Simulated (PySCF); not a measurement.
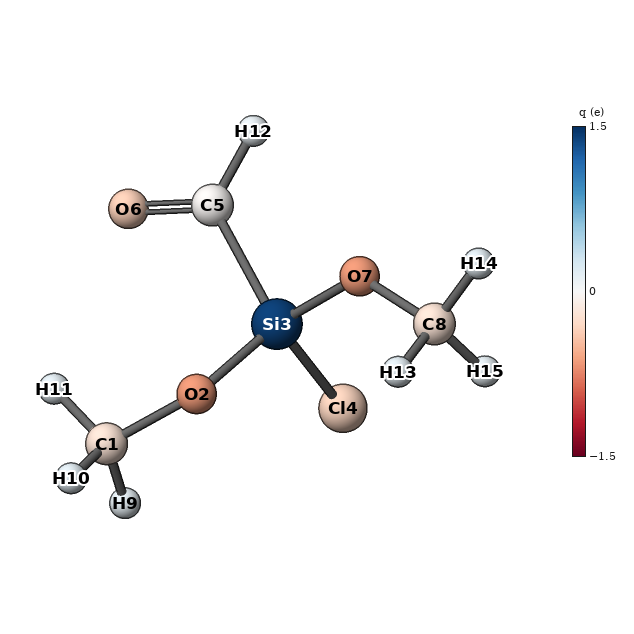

Atoms are coloured by their IAO charges. The computed structure is the end point of a GFN2-xTB optimisation. No frequency run is at hand to confirm it as a minimum. Properties computed with PBE0/pcSseg-1, gas phase (PySCF 2.14.0).

List the IAO charges.

| atom | value (e) |
| --- | --- |
| C1 | −0.20 |
| O2 | −0.64 |
| Si3 | 1.38 |
| Cl4 | −0.32 |
| C5 | −0.03 |
| O6 | −0.36 |
| O7 | −0.64 |
| C8 | −0.20 |
| H9 | 0.14 |
| H10 | 0.16 |
| H11 | 0.15 |
| H12 | 0.11 |
| H13 | 0.14 |
| H14 | 0.16 |
| H15 | 0.14 |

The geometry is semi-empirical. Around Si such bond lengths and angles can be off by a tenth of an ångström or more and by several degrees, and values that hang on the shape move with them.

Time and hardware: the PBE0/pcSseg-1 NMR shielding run behind this (15 atoms in its input) needed 53 s on one thread of Arm Neoverse N1, with a peak memory of 0.82 GiB. The host was shared, so the time is rough.
